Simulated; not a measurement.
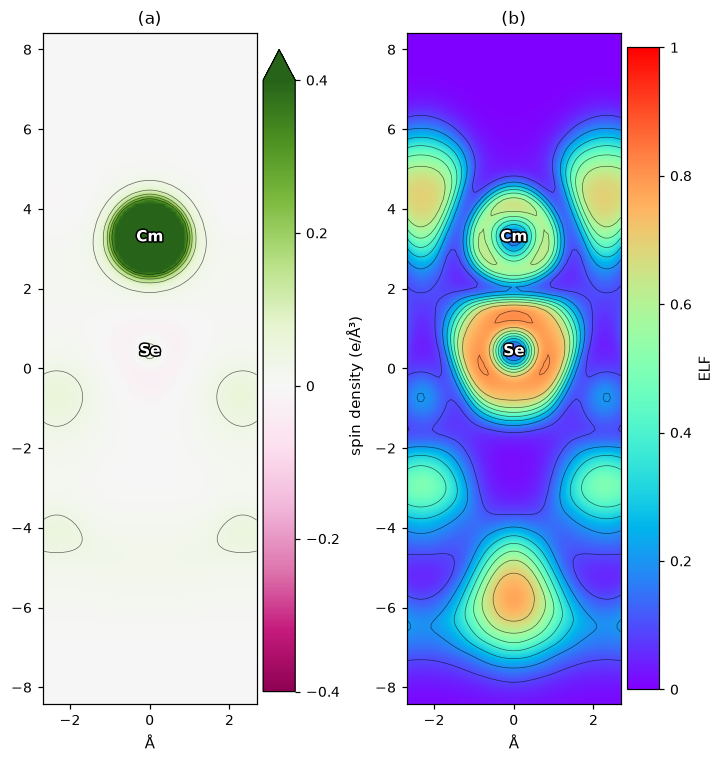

Figure. CmSe (slab). (a) spin density (up minus down); (b) ELF on the (010) plane of the calculation cell, a cut from vacuum to vacuum.

Built by placing these elements on a known structure type; the SCF solution may not be the lowest one; Hubbard U of 4 eV on Cm f only; spin-polarised.

Computed with an electronic-structure code, DFT PBE+U, scalar-relativistic, plane waves, PAW.

The density is the valence pseudo-density of a PAW calculation; it isn't the true density close to the nuclei.

### What do the fields say about this system?

- The plane passes through Se and Cm nuclei.
- Cm–Se (2.86 Å): the ELF is about 0.30 at the midpoint (no shared electron pair shows on this line).
- The features right at Cm lie inside the PAW spheres, where the map follows smoothed inner orbitals and isn't to be read closely.
- The largest spin moments sit on Cm: +7.0 μB (×3) in one cell of 6 atoms, with smaller moments on Se (up to −0.07 μB): parallel moments (a ferromagnetic arrangement) in this solution. The cell of the calculation (6 atoms) carries 23.6 μB of net spin moment.

Time and hardware: the run behind this (6 atoms in its input, 3 SCF iterations) took 2 min of wall time on 4 threads of Arm Neoverse V1, with a peak memory of 2.6 GiB. Launch command: `dft run input.yaml --threads 4 --pin off --max-ram 10240MiB --backend cpu --events-out ev --progress --plain --runs-dir out`. The host was shared, and the program was a development build.
